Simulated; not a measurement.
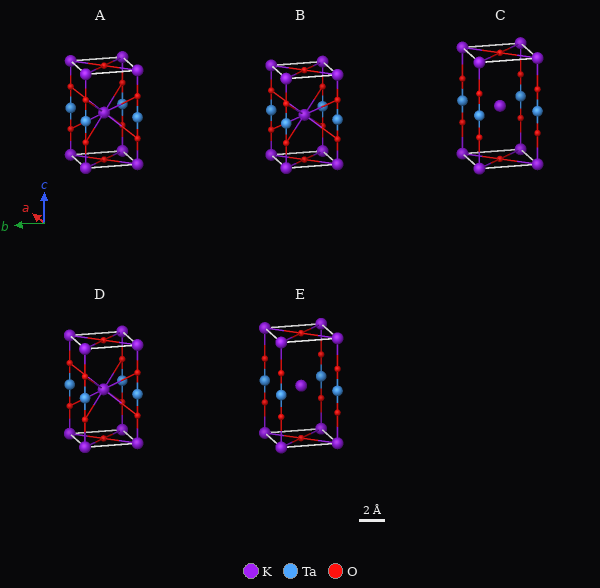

5 geometries from one relaxation of solid K2TaO3 (a generated structure, set up in P4/mmm) (coarse preliminary run), in shuffled order. Style: ball-and-stick. Shown: the cell of the calculation, from a free direction.

These are results of DFT PBE, scalar-relativistic, plane waves, PAW, not measurements. (plane-wave cutoff 420 eV; k-point mesh 4 × 4 × 2; occupations gaussian; smearing width 0.1 eV; no spin polarisation; cell and atoms relaxed; force threshold 0.04 eV/Å; at most 70 steps)

**Put them in the order of the run, from the start to the converged end.**

B, A, D, E, C. They are steps 0, 1, 2, 7, 12, at +628 meV per atom, +260 meV per atom, +135 meV per atom, +13.7 meV per atom relative to the last. Over 10 accepted moves (12 points after the start) the energy falls by 628 meV per atom. The largest force component goes from 9.2 to 0.0057 eV/Å. The pressure goes from 22.64 to 0.26 GPa. The SCF was repeated twice at an unchanged geometry on a basis and grid sized afresh for the cell, which shifted the energy by 52.6 meV per atom at most. The largest moves relative to the cell, 0.12 Å, are those of O atoms. K and Ta stay in place. The volume changes by +52.3 %, with a = b 4.336 → 4.911 Å (+13.3 %), c 7.511 → 8.912 Å (+18.7 %). Among the contacts that change: K–O 2.107 → 2.620 Å, K–O 3.481 → 3.928 Å, K–Ta 3.066 → 3.473 Å, K–O 3.066 → 3.473 Å. The space group stays P4/mmm (No. 123). Cost: 61 s on 1 thread of Intel(R) Xeon(R) Platinum 8488C (Sapphire Rapids), with other jobs on the host, peak memory 0.49 GiB.

Limits of the set-up: the k-point mesh is coarse for a cell with partly filled bands.
